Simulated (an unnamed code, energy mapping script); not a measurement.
**ScNiO2 in the infinite layer structure: J from the energies of magnetic orders**

How strongly do the moments of ScNiO2 in the infinite layer structure couple under PBE+U (-3 eV)? The plan is to run several orders and fit a Heisenberg model.

Method: PBE with U = -3 eV on Ni d, ortho-atomic projectors; plane waves, U on orthogonalised atomic orbitals unless named otherwise, collinear spin, no spin–orbit coupling, in the unnamed code.

### 1. Set-up

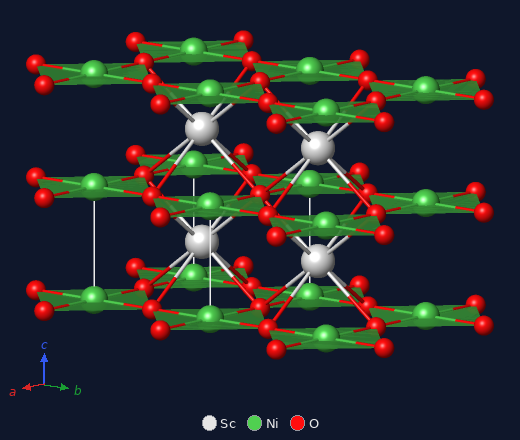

The cell as given, from a free direction (scandium white, nickel green, oxygen red). 1×2×2 cells are drawn. Some periodic images of atoms are drawn too.

This cell was built for the study (infinite layer prototype, lattice guessed from radii), not taken from an experiment; the compound need not form in this structure.

The cell was relaxed beforehand in the unnamed code under PBE with U = 6 eV on Ni d, ortho-atomic projectors, from parallel moments.

A negative U is typed here on purpose; it favours fractional filling, the reverse of what U is for.

### 2. Run 1 (parallel; cell A, 8 atoms)

Each cell gets its own parallel run on the same mesh, so that most of the mesh error cancels in the differences.

input.yaml

```yaml
crystal:
  lattice:
    - [3.830613561, 0.0, 0.0]
    - [0.0, 3.830613561, 0.0]
    - [0.0, 0.0, 5.764666698]
  atoms:
    - { symbol: Sc, position: [0.5, 0.5, 0.25] }
    - { symbol: Sc, position: [0.5, 0.5, 0.75] }
    - { symbol: Ni, position: [0.0, 0.0, 0.0], spin: 2.0 }
    - { symbol: Ni, position: [0.0, 0.0, 0.5], spin: 2.0 }
    - { symbol: O, position: [0.5, 0.0, 0.0] }
    - { symbol: O, position: [0.5, 0.0, 0.5] }
    - { symbol: O, position: [0.0, 0.5, 0.0] }
    - { symbol: O, position: [0.0, 0.5, 0.5] }
magnetization:
  spin_polarized: true
kpoints:
  mp_grid: { grid: [10, 10, 6] }
hamiltonian:
  xc: pbe
  hubbard:
    sites: [{ species: Ni, l: d, u_eff: -3.0 }]
    projectors: ortho-atomic
scf:
  occupations: { method: fermi_dirac, width: 0.05 }
  max_iter: 50
output:
  eigenvalues: true
```

The run is started by

```console
$ dft run input.yaml --threads 4 --pin off --max-ram 8192MiB --backend cpu --events-out ev --progress --plain --runs-dir out
```

Numbers of over 12 decimals in the logs are rounded to 6 here.

What it wrote:

```text
Engine: dft, aarch64-unknown-linux-gnu
Pseudopotentials: kind: paw
Pseudopotential: Sc, paw, valence charge 11, recommended cutoff 420 eV (normal), Sc.paw
Pseudopotential: Ni, paw, valence charge 18, recommended cutoff 420 eV (normal), Ni.paw
Pseudopotential: O, paw, valence charge 6, recommended cutoff 420 eV (normal), O.paw
Functional definition: PBE
  parameter kappa = 0.804
  parameter beta = 0.066725
  exchange = pbe_x(kappa = kappa, mu = beta*pi^2/3)
  correlation = pbe_c(beta = beta)
Crystal: 8 atoms, lattice volume = 84.588 Å³
Basis set: ecut = 420 eV, 1651 PW (Γ)
Bands: 52, of which v1, the nominal top of the filled ones, is band 41 counted from 1 (40 counted from 0)
Symmetry: 32 space group operations
Space group: P4/mmm (ITA 123), of the structure as read, at distance tolerance 4.4e-5 Å
Magnetic group: BNS 123.339 (UNI 999), of the structure as read, at distance tolerance 4.4e-5 Å
k-points: 84 of 600
Non-local potential: Sc, projectors of the file, l = 0: 3, l = 1: 2, l = 2: 3, l = 3: 1
Non-local potential: Ni, projectors of the file, l = 0: 3, l = 1: 2, l = 2: 3, l = 3: 1
Non-local potential: O, projectors of the file, l = 0: 2, l = 1: 2, l = 2: 1
PAW form: soft (Blöchl's): semilocal exchange-correlation on the pseudo side does not see the compensation charge
PAW one-centre angular grid: Sc, 590 points (default); XC on 64 Gauss nodes
PAW one-centre angular grid: Ni, 590 points (default); XC on 64 Gauss nodes
PAW one-centre angular grid: O, 110 points (default); XC on 64 Gauss nodes
Initial density: superposition of atomic densities (chi_scale 0.1, normalization cell, long waves kept (reshape's long-wave potential 0.00 eV rms))
Starting moments: Σ|m| = 4 μB on 2 of 8 sites
Initial wavefunctions: pseudopotential atomic-orbital guess
Functional: x = pbe(κ = 0.804, μ = 0.219515), c = pbe(β = 0.066725)
SCF iter   1: F=—  HF=-18235.532761 eV  |F-HF|=—  |Δ(HF+E_count)|=         —  Δρ=2.53e-1 (↑4.87e-2 ↓2.53e-1)  dr2=4.41e1  dr2_m=1.24e1  M=0.294 μB ∫|m|=0.467 μB  β_m=0.30  ethr=3.10e-3  ⟨swp⟩=5.9  Hψ=27104  notcnv=0
preconditioner: auto → Kerker (q_TF=auto, 2.714 Å⁻¹)  [metal: Δε(μ)=0.035 eV  Ē_g=13.177 eV  σ=0.050 eV  W_gap=0.17  n_scr=28 (ndim 8)  ℏωp=31.8 eV  f_vac=0.000  D(μ)=1.22/eV (n_scr^D=2)]
spin=Collinear: Kerker preconditioning applied to the charge; magnetization (m = ρ↑ − ρ↓) channel mixes plain (no charge-response kernel on spin).
SCF iter   2: F=—  HF=-18230.189016 eV  |F-HF|=—  |Δ(HF+E_count)|=    5.34e0  Δρ=1.28e-1 (↑1.28e-1 ↓5.57e-2)  dr2=7.47e0  dr2_m=4.24e0  M=0.640 μB ∫|m|=0.859 μB  β_m=0.30  ethr=3.10e-3  ⟨swp⟩=3.1  Hψ=20593  notcnv=0  defer=573
SCF iter   3: F=—  HF=-18229.453903 eV  |F-HF|=—  |Δ(HF+E_count)|=   7.35e-1  Δρ=1.02e-1 (↑3.60e-2 ↓1.02e-1)  dr2=5.12e0  dr2_m=3.37e0  M=0.312 μB ∫|m|=0.480 μB  β_m=0.30  ethr=3.10e-3  ⟨swp⟩=2.9  Hψ=18559  notcnv=0  defer=366
SCF iter   4: F=—  HF=-18228.981218 eV  |F-HF|=—  |Δ(HF+E_count)|=   4.73e-1  Δρ=4.71e-2 (↑4.71e-2 ↓3.99e-2)  dr2=2.29e-1  dr2_m=1.36e0  M=0.445 μB ∫|m|=0.597 μB  β_m=0.30  ethr=3.10e-3  ⟨swp⟩=2.0  Hψ=11596  notcnv=0  defer=383
SCF iter   5: F=—  HF=-18228.972593 eV  |F-HF|=—  |Δ(HF+E_count)|=   8.62e-3  Δρ=3.08e-2 (↑3.08e-2 ↓3.08e-2)  dr2=4.72e-2  dr2_m=7.21e-1  M=0.431 μB ∫|m|=0.576 μB  β_m=0.30  ethr=2.80e-4  ⟨swp⟩=2.5  Hψ=17251  notcnv=0  defer=481
SCF iter   6: F=—  HF=-18229.033217 eV  |F-HF|=—  |Δ(HF+E_count)|=   6.06e-2  Δρ=3.15e-2 (↑3.15e-2 ↓9.84e-3)  dr2=4.85e-1  dr2_m=2.98e-1  M=0.496 μB ∫|m|=0.638 μB  β_m=0.30  ethr=5.76e-5  ⟨swp⟩=2.1  Hψ=14831  notcnv=0  defer=481
SCF iter   7: F=—  HF=-18229.015405 eV  |F-HF|=—  |Δ(HF+E_count)|=   1.78e-2  Δρ=2.81e-2 (↑1.56e-2 ↓2.81e-2)  dr2=1.66e-1  dr2_m=3.55e-1  M=0.293 μB ∫|m|=0.435 μB  β_m=0.30  ethr=5.76e-5  ⟨swp⟩=2.1  Hψ=14338  notcnv=0  defer=459
SCF iter   8: F=—  HF=-18229.014839 eV  |F-HF|=—  |Δ(HF+E_count)|=   5.66e-4  Δρ=1.72e-2 (↑1.35e-2 ↓1.72e-2)  dr2=1.65e-2  dr2_m=1.82e-1  M=0.298 μB ∫|m|=0.430 μB  β_m=0.30  ethr=5.76e-5  ⟨swp⟩=2.1  Hψ=10423  notcnv=0  defer=459
SCF iter   9: F=—  HF=-18229.021250 eV  |F-HF|=—  |Δ(HF+E_count)|=   6.41e-3  Δρ=1.57e-2 (↑9.69e-3 ↓1.57e-2)  dr2=3.31e-2  dr2_m=1.24e-1  M=0.256 μB ∫|m|=0.380 μB  β_m=0.30  ethr=2.02e-5  ⟨swp⟩=2.0  Hψ=11121  notcnv=0  defer=459
Mixer restart at iter 9: flushing history
spin-set hold released at iteration 9 (site moments contracting): the magnetisation degrees of freedom join the quasi-Newton model from the next iteration; the mixer history was flushed
[...]
SCF iter  16: F=—  HF=-18229.030872 eV  |F-HF|=—  |Δ(HF+E_count)|=   1.43e-5  Δρ=2.70e-4 (↑1.01e-4 ↓2.70e-4)  dr2=7.79e-5  dr2_m=9.79e-6  M=-0.004 μB ∫|m|=0.020 μB  β_m=0.90  ethr=1.19e-7  ⟨swp⟩=1.6  Hψ=8772  notcnv=0  defer=461
SCF iter  17: F=—  HF=-18229.030877 eV  |F-HF|=—  |Δ(HF+E_count)|=   4.70e-6  Δρ=1.11e-4 (↑1.11e-4 ↓7.19e-5)  dr2=3.79e-6  dr2_m=5.30e-6  M=-0.003 μB ∫|m|=0.014 μB  β_m=0.95  ethr=9.51e-8  ⟨swp⟩=2.1  Hψ=10408  notcnv=0  defer=461
SCF iter  18: F=—  HF=-18229.030882 eV  |F-HF|=—  |Δ(HF+E_count)|=   5.33e-6  Δρ=9.20e-5 (↑9.20e-5 ↓5.68e-5)  dr2=1.60e-5  dr2_m=7.16e-7  M=-0.003 μB ∫|m|=0.007 μB  β_m=0.95  ethr=4.63e-9  ⟨swp⟩=2.0  Hψ=13535  notcnv=0  defer=461
SCF iter  19: F=—  HF=-18229.030883 eV  |F-HF|=—  |Δ(HF+E_count)|=   9.70e-7  Δρ=2.97e-5 (↑2.97e-5 ↓2.80e-5)  dr2=1.06e-6  dr2_m=3.51e-7  M=-0.003 μB ∫|m|=0.005 μB  β_m=0.97  ethr=4.63e-9  ⟨swp⟩=2.0  Hψ=12746  notcnv=0  defer=461
SCF iter  20: F=—  HF=-18229.030885 eV  |F-HF|=—  |Δ(HF+E_count)|=   1.86e-6  Δρ=1.18e-5 (↑6.80e-6 ↓1.18e-5)  dr2=1.89e-7  dr2_m=1.48e-8  M=-0.000 μB ∫|m|=0.001 μB  β_m=0.93  ethr=1.30e-9  ⟨swp⟩=2.0  Hψ=13783  notcnv=0  defer=461
iter 21 did not close the SCF: its close was put off for a magnetic moment that had not settled (scf_convergence_deferred on its scf_iter line)
SCF iter  21: F=-18229.030885 eV  HF=-18229.030885 eV  |F-HF|=3.81e-8  |Δ(HF+E_count)|=   2.28e-8  Δρ=4.87e-6 (↑4.87e-6 ↓2.63e-6)  dr2=3.39e-8  dr2_m=2.13e-9  M=-0.000 μB ∫|m|=0.000 μB  β_m=0.83  ethr=1.22e-10  ⟨swp⟩=7.7  Hψ=22968  notcnv=0
iter 22 did not close the SCF: its close was put off for a magnetic moment that had not settled (scf_convergence_deferred on its scf_iter line)
SCF iter  22: F=-18229.030885 eV  HF=-18229.030885 eV  |F-HF|=5.96e-8  |Δ(HF+E_count)|=   4.41e-9  Δρ=5.06e-6 (↑4.22e-6 ↓5.06e-6)  dr2=6.12e-8  dr2_m=2.92e-10  M=-0.000 μB ∫|m|=0.000 μB  β_m=0.76  ethr=4.14e-11  ⟨swp⟩=1.4  Hψ=23026  notcnv=0
SCF iter  23: F=-18229.030885 eV  HF=-18229.030885 eV  |F-HF|=4.24e-9  |Δ(HF+E_count)|=   2.64e-9  Δρ=1.62e-6 (↑1.41e-6 ↓1.62e-6)  dr2=4.08e-9  dr2_m=5.89e-11  M=-0.000 μB ∫|m|=0.000 μB  ethr=4.14e-11  ⟨swp⟩=1.0  Hψ=17926  notcnv=0
SCF 1 converged in 23 iterations: F = -18229.030885 eV  dr2 = 4.08e-9
  greatest PAW one-centre occupation: 1.001 electrons in one spin orbital (limit 2), on the Ni atom at site 3 (counted from 0), in its partial waves of l = 1
WARN: the starting moments were not kept: the SCF closed with an absolute magnetisation of 4.2e-5 μB, where they sum to 4 μB in size (2 sites). That is at most 0.1 of that sum. Measured as dr2_m measures the in/out step, that magnetisation stands 3.6e-10 eV from none, at or under the dr2_threshold of 1.0e-7 eV: it is no larger than a step whose dr2_m would equal this threshold. The system may hold no moment; this SCF [...]
SCF converged after 23 iterations
Magnetization: -0.0000 μB (41.0000 up, 41.0000 down)
Absolute magnetization: 0.0000 μB (∫|ρ↑−ρ↓|, with the PAW one-centre terms)
Spin contamination: 0.0000 ħ² per cell (⟨S²⟩ above its minimum at these occupations)
Per-site moments (μB) at R_I (Å): [(-1.0409177508871542e-5, 0.988741), (-1.0409177508871542e-5, 0.988741), (3.915820103938745e-6, 0.790064), (3.915820103938745e-6, 0.790064), (-2.443570244100395e-7, 0.790064), (-2.443570244100395e-7, 0.790064), (-2.4435702451012824e-7, 0.790064), (-2.4435702451012824e-7, 0.790064)]
Free energy (F): -18229.030885 eV
Harris-Foulkes:  -18229.030885 eV  (|F-HF|=4.24e-9)
Internal energy: -18228.982828 eV  (E = F + TS)
E sigma→0 (E₀):  -18229.006856 eV
Entropy (-TS):   -0.048057 eV (-6.007 meV/atom)
Fermi energy:    14.039177 eV
--- Per-component energies (eV) ---
  E_band       = -901.727428
  E_kinetic    = 1784.651199
  E_local      = -10890.332698  (includes V_loc(G=0)·N_el)
  E_nonlocal   = 1631.625328
  E_hartree    = 4417.253147
  E_xc         = -674.501106
  E_vxc        = -855.368032  (∫ρ·V_xc dr)
  E_hubbard    = -3.167394  (on-site DFT+U / exact-exchange correction)
  E_vhub       = 19.556084  (the Hubbard potential's part of the band-sum identity)
  E_paw        = -5802.991502  (= ΣΔE_a)
  E_vpaw       = -1426.369846  (= ΣTr[D̂ρ^β])
  E_aug_tail   = 0.010607  (compensation charges beyond the density's cutoff)
  E_ewald      = -8691.530409
  E_smearing   = -0.048057  (= −TS)
  E_closure    = 0.000000  (closes the sum)
  Σ components = -18229.030885   (vs F -18229.030885, Δ=0.00e0)
--- Band table (eV; the first three rows and the last of 168) ---
  k-point 0 ↑: bands = [... 37 lower, 12.7559, 12.8257, 13.1834, 13.1834, 13.2347, 13.5971, 15.7668, 15.8323, ... 7 higher]
  k-point 1 ↑: bands = [... 37 lower, 12.7671, 12.8229, 13.1431, 13.1431, 13.4300, 13.4888, 15.8390, 15.9039, ... 7 higher]
  k-point 2 ↑: bands = [... 37 lower, 12.7863, 12.8150, 13.0310, 13.0310, 13.1785, 14.0043, 15.8558, 15.8934, ... 7 higher]
  k-point 83 ↓: bands = [... 37 lower, 13.8362, 13.8362, 13.8362, 15.6663, 15.6663, 15.7843, 15.7843, 16.1626, ... 7 higher]
Occupation matrices written to <dir>
```

The job ended after 23 s (4 threads of Arm Neoverse V2, shared host; peak memory 0.95 GiB; 88 s of CPU time).

The column dr2 measures how far the density is from self-consistency, as an energy; F and HF (Harris–Foulkes) agree once it is small.

The run ends non-magnetic, not as typed: a moment turned or collapsed in the SCF or in the program's search for a lower state.

### 3. Run 2 (parallel; cell B, 8 atoms)

The parallel order again, as the reference for this cell.

This run holds the same structure in another cell (a 3.831 → 2.882 Å, c 5.765 → 7.661 Å).

input.yaml, the sections that differ from step 2:

```yaml
crystal:
  lattice:
    - [0.0, 0.0, 2.882333349]
    - [3.830613561, 0.0, 0.0]
    - [0.0, 7.661227122, 0.0]
  atoms:
    - { symbol: Sc, position: [0.5, 0.5, 0.25] }
    - { symbol: Sc, position: [0.5, 0.5, 0.75] }
    - { symbol: Ni, position: [0.0, 0.0, 0.0], spin: 2.0 }
    - { symbol: Ni, position: [0.0, 0.0, 0.5], spin: 2.0 }
    - { symbol: O, position: [0.0, 0.5, 0.0] }
    - { symbol: O, position: [0.0, 0.5, 0.5] }
    - { symbol: O, position: [0.0, 0.0, 0.25] }
    - { symbol: O, position: [0.0, 0.0, 0.75] }
kpoints:
  mp_grid: { grid: [12, 10, 5] }
# magnetization, hamiltonian, scf, output: as in step 2
```

What it wrote:

```text
[...]
Crystal: 8 atoms, lattice volume = 84.588 Å³
Basis set: ecut = 420 eV, 1629 PW (Γ)
Bands: 52, of which v1, the nominal top of the filled ones, is band 41 counted from 1 (40 counted from 0)
Symmetry: 16 space group operations
[...]
k-points: 126 of 600
[...]
Starting moments: Σ|m| = 4 μB on 2 of 8 sites
[...]
SCF iter   1: F=—  HF=-18235.532652 eV  |F-HF|=—  |Δ(HF+E_count)|=         —  Δρ=2.53e-1 (↑4.87e-2 ↓2.53e-1)  dr2=4.41e1  dr2_m=1.24e1  M=0.294 μB ∫|m|=0.467 μB  β_m=0.30  ethr=3.10e-3  ⟨swp⟩=5.7  Hψ=40473  notcnv=0  defer=4
[...]
SCF iter  23: F=-18229.030885 eV  HF=-18229.030885 eV  |F-HF|=3.43e-9  |Δ(HF+E_count)|=   2.63e-9  Δρ=1.48e-6 (↑1.30e-6 ↓1.48e-6)  dr2=3.28e-9  dr2_m=5.38e-11  M=-0.000 μB ∫|m|=0.000 μB  ethr=3.86e-11  ⟨swp⟩=1.0  Hψ=26983  notcnv=0
SCF 1 converged in 23 iterations: F = -18229.030885 eV  dr2 = 3.28e-9
[...]
SCF converged after 23 iterations
Magnetization: -0.0000 μB (41.0000 up, 41.0000 down)
Absolute magnetization: 0.0000 μB (∫|ρ↑−ρ↓|, with the PAW one-centre terms)
[...]
Per-site moments (μB) at R_I (Å): [(-9.745500473170743e-6, 0.988741), (-9.745500473153897e-6, 0.988741), (3.5009106720001766e-6, 0.790064), (3.5009106718310817e-6, 0.790064), (-2.745355028168142e-7, 0.790064), (-2.745355028351895e-7, 0.790064), (-2.723059754692503e-7, 0.790064), (-2.7230597543621084e-7, 0.790064)]
Free energy (F): -18229.030885 eV
[...]
Internal energy: -18228.982828 eV  (E = F + TS)
E sigma→0 (E₀):  -18229.006856 eV
Entropy (-TS):   -0.048058 eV (-6.007 meV/atom)
Fermi energy:    14.039179 eV
[...]
--- Band table (eV; the first three rows and the last of 252) ---
  k-point 0 ↑: bands = [... 37 lower, 13.1834, 13.2347, 13.2442, 13.5941, 13.5987, 13.9082, 14.0604, 15.7668, ... 7 higher]
  k-point 1 ↑: bands = [... 37 lower, 13.2382, 13.2857, 13.3265, 13.4909, 13.5624, 13.8574, 13.9879, 15.8404, ... 7 higher]
  k-point 2 ↑: bands = [... 37 lower, 13.2229, 13.2264, 13.4460, 13.5214, 13.5267, 13.7153, 13.7909, 15.8641, ... 7 higher]
  k-point 125 ↓: bands = [... 37 lower, 13.7624, 13.8481, 13.9989, 14.3800, 14.9080, 14.9505, 15.3518, 15.8057, ... 7 higher]
Occupation matrices written to <dir>
```

It took 35 s on 4 threads; peak memory 1.2 GiB; 2.1 min of CPU time.

The run ends non-magnetic, not as typed: a moment turned or collapsed in the SCF or in the program's search for a lower state.

(Continued in part 2 of 2.)

[Logs and program files are shortened in this print: banners, set-up blocks, solver, clock and traceback lines can be left out without a mark of their own.]

[Logs are printed without paths, hosts, clocks, repeated set-up lines and the standing remarks that a program may print on its own settings, such as how far it seeks lower states.]

[Hosts, paths, dates, database ids (printed as entryN), source tags and the programs' standing remarks are cut or masked in the printed files.]

[Where a cell is said to come from a database of computed structures, the database is the Materials Project.]
